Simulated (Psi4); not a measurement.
# Single-point calculation, with input and output: N$_{2}$ (charge −1) (part 1 of 2)

The run: single-point calculation of N$_{2}$, charge −1, multiplicity 2. Method and program: MP2/5ZaPa-NR, UHF (Psi4 1.11).

The geometry is that of the parent species in another charge or spin state. The geometry comes from this level: PBE0-D4/def2-TZVP.

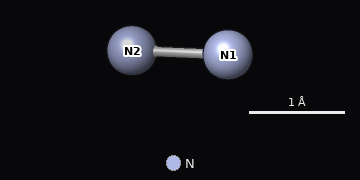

Fig. 1: The structure as given in the input (ball-and-stick view, seen at a tilt; atoms are numbered from 1 in the order of the input).

## Key numbers

```json
{"quantity": "outcome", "value": "converged"}
{"quantity": "total energy", "value": "−109.359638 hartree"}
{"quantity": "SCF energy", "value": "−108.949741 hartree"}
{"quantity": "MP2 energy", "value": "−109.359638 hartree"}
{"quantity": "correlation energy", "value": "−0.409897 hartree"}
{"quantity": "basis functions", "value": "238"}
{"quantity": "⟨S²⟩", "value": "0.750"}
{"quantity": "hardware", "value": "1 thread of Intel Xeon @ 2.90GHz (Ice Lake), 192 GiB of memory available, shared host"}
{"quantity": "wall time", "value": "13 s"}
{"quantity": "peak memory", "value": "0.6 GiB"}
```

## Remarks

Also noted for this run: unbound anion.

## Input file (job.dat)
```
memory 1600 MB

molecule system {
  -1 2
  N      0.87966751    -0.28402584     0.45315632
  N     -0.87966751     0.28402584    -0.45315632
  units au
  symmetry c1
}

set {
  basis 5ZaPa-NR
  reference uhf
  puream true
  scf_type df
  num_frozen_docc 2
  maxiter 200
  damping_percentage 30
  guess sap
  d_convergence 1e-06
}

result, w = energy("mp2", return_wfn=True)
```

Launched with:
```bash
psi4 -n 1 job.dat job.out
```

## Output
```
Psi4 1.11 release

   => Loading Basis Set <=

    Name: 5ZAPA-NR
    Role: ORBITAL
    Keyword: BASIS

         ---------------------------------------------------------
                                   SCF
                              UHF Reference
                        1 Threads,   1525 MiB Core
         ---------------------------------------------------------

  ==> Geometry <==

    Molecular point group: c1
    Full point group: D_inf_h

    Geometry (in Bohr), charge = -1, multiplicity = 2:

       Center              X                  Y                   Z               Mass
    ------------   -----------------  -----------------  -----------------  -----------------
         N            1.029483490054    -0.000000000000     0.000000000000    14.003074004430
         N           -1.029483490054     0.000000000000    -0.000000000000    14.003074004430

  Running in c1 symmetry.

  Rotational constants: A = ************  B =      2.02816  C =      2.02816 [cm^-1]
  Rotational constants: A = ************  B =  60802.68835  C =  60802.68835 [MHz]
  Nuclear repulsion =   23.798341825492368

  Charge       = -1
  Multiplicity = 2
  Electrons    = 15
  Nalpha       = 8
  Nbeta        = 7

  ==> Algorithm <==

  SCF Algorithm Type is DF.
  DIIS enabled.
  MOM disabled.
  Fractional occupation disabled.
  Guess Type is SAP.
  Energy threshold   = 1.00e-08
  Density threshold  = 1.00e-06
  Integral threshold = 1.00e-12

  ==> Primary Basis <==

  Basis Set: 5ZAPA-NR
    Blend: 5ZAPA-NR
    Number of shells: 54
    Number of basis functions: 238
    Number of Cartesian functions: 328
    Spherical Harmonics?: true
    Max angular momentum: 5

   => Loading Basis Set <=

    Name: (5ZAPA-NR AUX)
    Role: JKFIT
    Keyword: DF_BASIS_SCF

  ==> Integral Setup <==

  DFHelper Memory: AOs need 0.183 GiB; user supplied 1.118 GiB.
  SCF_SUBTYPE=INCORE selected. In-core MEM_DF algorithm will be used.
  Using in-core AOs.

  ==> MemDFJK: Density-Fitted J/K Matrices <==

    J tasked:                   Yes
    K tasked:                   Yes
    wK tasked:                   No
    Memory [MiB]:              1144
    Algorithm:                 Core
    Schwarz Cutoff:           1E-12
    Mask sparsity (%):       0.0000
    Fitting Condition:        1E-10

   => Auxiliary Basis Set <=

  Basis Set: (5ZAPA-NR AUX)
    Blend: AUG-CC-PV5Z-JKFIT
    Number of shells: 78
    Number of basis functions: 390
    Number of Cartesian functions: 600
    Spherical Harmonics?: true
    Max angular momentum: 6

  Minimum eigenvalue in the overlap matrix is 2.0126759123E-06.
  Reciprocal condition number of the overlap matrix is 2.4634091563E-07.
    Using symmetric orthogonalization.

  ==> Pre-Iterations <==

  ==> SAP guess <==

   => Molecular Quadrature <=

    Radial Scheme          =       TREUTLER
    Pruning Scheme         =           NONE
    Nuclear Scheme         =       TREUTLER

    Blocking Scheme        =         OCTREE
    BS radius alpha        =              1
    Pruning alpha          =              1
    Radial Points          =             75
    Spherical Points       =            302
    Total Points           =          44634
    Total Blocks           =            400
    Max Points             =            254
    Max Functions          =            238
    Weights Tolerance      =       1.00E-15

   -------------------------------------------------------
    Irrep   Nso     Nmo     Nalpha   Nbeta   Ndocc  Nsocc
   -------------------------------------------------------
     A        238     238       8       7       7       1
   -------------------------------------------------------
    Total     238     238       8       7       7       1
   -------------------------------------------------------

  ==> Iterations <==

                           Total Energy        Delta E     RMS |[F,P]|

   @DF-UHF iter   1:  -108.41335907493951   -1.08413e+02   4.74455e-03 DIIS/ADIIS
   @DF-UHF iter   2:  -108.64107291914320   -2.27714e-01   3.23324e-03 DIIS/ADIIS/DAMP=30%
   @DF-UHF iter   3:  -108.21972246251428    4.21350e-01   9.87856e-04 DIIS/ADIIS/DAMP=30%
   @DF-UHF iter   4:  -108.69151709766155   -4.71795e-01   5.09143e-04 DIIS/ADIIS/DAMP=30%
   @DF-UHF iter   5:  -108.82546317392470   -1.33946e-01   1.90732e-04 DIIS/ADIIS/DAMP=30%
   @DF-UHF iter   6:  -108.90470279269859   -7.92396e-02   8.05240e-05 DIIS/DAMP=30%
   @DF-UHF iter   7:  -108.93324938034569   -2.85466e-02   3.35209e-05 DIIS/DAMP=30%
   @DF-UHF iter   8:  -108.94310846699403   -9.85909e-03   1.36286e-05 DIIS/DAMP=30%
   @DF-UHF iter   9:  -108.94700256533068   -3.89410e-03   5.27294e-06 DIIS/DAMP=30%
   @DF-UHF iter  10:  -108.94861735305643   -1.61479e-03   1.52604e-06 DIIS/DAMP=30%
   @DF-UHF iter  11:  -108.94945580933100   -8.38456e-04   6.59575e-07 DIIS/DAMP=30%
   @DF-UHF iter  12:  -108.94963382126133   -1.78012e-04   2.99516e-07 DIIS/DAMP=30%
   @DF-UHF iter  13:  -108.94969500969910   -6.11884e-05   1.64541e-07 DIIS/DAMP=30%
   @DF-UHF iter  14:  -108.94970184976287   -6.84006e-06   3.80481e-08 DIIS/DAMP=30%
   @DF-UHF iter  15:  -108.94972998310558   -2.81333e-05   6.11633e-08 DIIS/DAMP=30%
   @DF-UHF iter  16:  -108.94974361053056   -1.36274e-05   4.83079e-08 DIIS/DAMP=30%
   @DF-UHF iter  17:  -108.94974352882828    8.17023e-08   2.07998e-08 DIIS/DAMP=30%
   @DF-UHF iter  18:  -108.94974261520898    9.13619e-07   1.41088e-08 DIIS/DAMP=30%
   @DF-UHF iter  19:  -108.94973953048323    3.08473e-06   4.76897e-09 DIIS/DAMP=30%
   @DF-UHF iter  20:  -108.94974128136784   -1.75088e-06   1.01461e-08 DIIS/DAMP=30%
   @DF-UHF iter  21:  -108.94974112026908    1.61099e-07   1.17733e-08 DIIS/DAMP=30%
   @DF-UHF iter  22:  -108.94974151864182   -3.98373e-07   1.12026e-08 DIIS/DAMP=30%
   @DF-UHF iter  23:  -108.94974170642428   -1.87782e-07   9.39247e-09 DIIS/DAMP=30%
   @DF-UHF iter  24:  -108.94974138090191    3.25522e-07   8.31704e-09 DIIS/DAMP=30%
   @DF-UHF iter  25:  -108.94974081598687    5.64915e-07   9.82510e-09 DIIS/DAMP=30%
   @DF-UHF iter  26:  -108.94974181208364   -9.96097e-07   8.42156e-09 DIIS/DAMP=30%
   @DF-UHF iter  27:  -108.94974368405262   -1.87197e-06   6.01121e-09 DIIS/DAMP=30%
   @DF-UHF iter  28:  -108.94974130159346    2.38246e-06   1.45510e-08 DIIS/DAMP=30%
   @DF-UHF iter  29:  -108.94974132710396   -2.55105e-08   1.70744e-08 DIIS/DAMP=30%
   @DF-UHF iter  30:  -108.94973970895555    1.61815e-06   1.23361e-08 DIIS/DAMP=30%
   @DF-UHF iter  31:  -108.94973961074959    9.82060e-08   2.08444e-09 DIIS/DAMP=30%
   @DF-UHF iter  32:  -108.94974143672381   -1.82597e-06   1.94166e-09 DIIS/DAMP=30%
   @DF-UHF iter  33:  -108.94974100735767    4.29366e-07   1.89175e-09 DIIS/DAMP=30%
   @DF-UHF iter  34:  -108.94974090524394    1.02114e-07   3.55458e-09 DIIS/DAMP=30%
   @DF-UHF iter  35:  -108.94974111510516   -2.09861e-07   4.73528e-09 DIIS/DAMP=30%
   @DF-UHF iter  36:  -108.94974126086920   -1.45764e-07   4.64452e-09 DIIS/DAMP=30%
   @DF-UHF iter  37:  -108.94974132785401   -6.69848e-08   3.77443e-09 DIIS/DAMP=30%
   @DF-UHF iter  38:  -108.94974132238279    5.47122e-09   2.68835e-09 DIIS/DAMP=30%
  Energy and wave function converged.

  ==> Post-Iterations <==

   @Spin Contamination Metric:   1.238740371E-05
   @S^2 Expected:                7.500000000E-01
   @S^2 Observed:                7.500123874E-01
   @S   Expected:                5.000000000E-01
   @S   Observed:                5.000000000E-01

    Orbital Energies [Eh]
    ---------------------

    Alpha Occupied:

       1A    -15.562061     2A    -15.558342     3A     -1.359756
       4A     -0.658319     5A     -0.516479     6A     -0.500459
       7A     -0.500459     8A      0.044768

    Alpha Virtual:

       9A      0.116166    10A      0.136013    11A      0.136013
      12A      0.146160    13A      0.146160    14A      0.191642
      15A      0.256929    16A      0.257369    17A      0.257369
      18A      0.295853    19A      0.295853    20A      0.321769
      21A      0.349330    22A      0.377472    23A      0.377472
      24A      0.462932    25A      0.462932    26A      0.463039
      27A      0.542829    28A      0.547127    29A      0.547127
      30A      0.568020    31A      0.568020    32A      0.641576
      33A      0.641576    34A      0.663165    35A      0.702478
      36A      0.707500    37A      0.707500    38A      0.796238
      39A      0.796238    40A      0.871336    41A      0.871336
      42A      0.923392    43A      1.034375    44A      1.034375
      45A      1.047537    46A      1.047537    47A      1.058182
      48A      1.078454    49A      1.078454    50A      1.078741
      51A      1.078741    52A      1.102464    53A      1.137365
      54A      1.186566    55A      1.186566    56A      1.273945
      57A      1.306956    58A      1.306956    59A      1.442032
      60A      1.533289    61A      1.533289    62A      1.678940
      63A      1.678940    64A      1.733124    65A      1.733124
      66A      1.773899    67A      1.773899    68A      1.775316
      69A      1.775316    70A      1.911765    71A      2.030729
      72A      2.030729    73A      2.094380    74A      2.094380
      75A      2.127738    76A      2.127738    77A      2.135301
      78A      2.197130    79A      2.225944    80A      2.225944
      81A      2.264526    82A      2.264526    83A      2.328195
      84A      2.328195    85A      2.328327    86A      2.328327
      87A      2.348745    88A      2.355043    89A      2.355043
      90A      2.388333    91A      2.468131    92A      2.468131
      93A      2.539566    94A      2.555418    95A      2.555418
      96A      2.929366    97A      2.929366    98A      2.944915
      99A      2.944915   100A      3.019779   101A      3.156715
     102A      3.156715   103A      3.197401   104A      3.197401
     105A      3.525274   106A      3.525274   107A      3.533590
     108A      3.827288   109A      3.827288   110A      3.828360
     111A      3.828360   112A      3.873951   113A      4.434183
     114A      4.447292   115A      4.905361   116A      4.905361
     117A      5.064468   118A      5.064468   119A      5.105405
     120A      5.105405   121A      5.322331   122A      5.322331
     123A      5.372301   124A      5.372301   125A      5.407667
     126A      5.407667   127A      5.439268   128A      5.547981
     129A      5.547981   130A      5.821930   131A      5.821930
     132A      5.823003   133A      5.823003   134A      5.854220
     135A      5.854220   136A      5.972061   137A      5.972061
     138A      6.024993   139A      6.127443   140A      6.127443
     141A      6.131823   142A      6.131823   143A      6.142528
     144A      6.301669   145A      6.426475   146A      6.426475
     147A      6.468336   148A      6.468336   149A      7.143460
     150A      7.298032   151A      7.298032   152A      7.693982
     153A      7.839514   154A      7.839514   155A      8.562207
```
